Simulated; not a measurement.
# Au_B in BN: formation energy and charge states

Au on a B site (Au_B) in BN (P6₃mc), in a supercell of 128 atoms. The total energies were computed with r²SCAN. Formation energies are given with chemical potentials of the pure elements. For B that is the B-rich limit. Other conditions shift all charge states alike, by an amount that depends on the compounds of Au too. Each straight piece belongs to one charge state, whose charge is the slope; dots mark the transition levels.

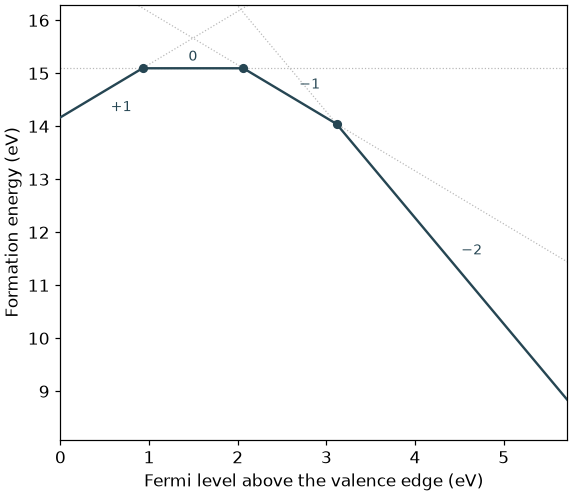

From the valence edge to the conduction edge the lowest charge state goes +1 → 0 → −1 → −2. The transition levels are ε(+1/0) = 0.93 eV, ε(0/−1) = 2.06 eV and ε(−1/−2) = 3.12 eV, counted from the valence edge.

Charge states from +1 to −2 were run. Charged states carry corrections for the periodic images and the potential's zero, of up to 0.75 eV. The gap is 5.72 eV in r²SCAN, as a rule still less than the measured one. Au is taken from the pure element. If one of its compounds is more stable under these conditions, the defect costs more, by the same amount in every charge state.

Measured cost of this study's runs, whether or not they are used above, all on 4 threads of Arm Neoverse V1, shared host:

| run | level | formula | atoms | charge | k-mesh | cutoff | runs | wall time |
| --- | --- | --- | --- | --- | --- | --- | --- | --- |
| relaxation of atoms | r2SCAN | B63AuN64 | 128 | -2 | 1×1×1 | 500 eV | 1 | 5.1 min |
| relaxation of atoms | r2SCAN, spin-polarised | B63AuN64 | 128 | -1 | 1×1×1 | 500 eV | 1 | 25 min |
| relaxation of atoms | r2SCAN | B63AuN64 | 128 | 0 | 1×1×1 | 500 eV | 1 | 12 min |
| relaxation of atoms | r2SCAN, spin-polarised | B63AuN64 | 128 | 0 | 1×1×1 | 500 eV | 1 | 9.7 min |
| relaxation of atoms | r2SCAN, spin-polarised | B63AuN64 | 128 | +1 | 1×1×1 | 500 eV | 2 | 9.1 to 16 min each |
| relaxation of atoms | r2SCAN | BN | 16 | 0 | 2×2×2 | 500 eV | 1 | 4.6 s |
| SCF and bands | r2SCAN | BN | 4 | 0 | 12×12×7 | 500 eV | 2 | 5.5 s each |
| SCF, from a saved state | r2SCAN | B63AuN64 | 128 | -2 | 2×2×2 | 500 eV | 1 | 3.8 min |
| SCF, from a saved state | r2SCAN | B63AuN64 | 128 | 0 | 2×2×2 | 500 eV | 5 | 3 to 4.6 min each |
| SCF and fields at the nuclei, from a saved state | r2SCAN, spin-polarised | B63AuN64 | 128 | -1 | 2×2×2 | 500 eV | 1 | 8.8 min |
| SCF and fields at the nuclei, from a saved state | r2SCAN, spin-polarised | B63AuN64 | 128 | 0 | 2×2×2 | 500 eV | 1 | 8.4 min |
| SCF and fields at the nuclei, from a saved state | r2SCAN, spin-polarised | B63AuN64 | 128 | +1 | 2×2×2 | 500 eV | 2 | 8.4 to 9.4 min each |
| SCF | r2SCAN | BN | 16 | 0 | 4×4×4 | 500 eV | 1 | 6 s |
| place-levels (post-processing) | r2SCAN | B63AuN64 | 128 | 0 | – | – | 1 | 1.1 s |

Each time is that of one step. Some steps read the files of earlier runs, which need not all be listed here.
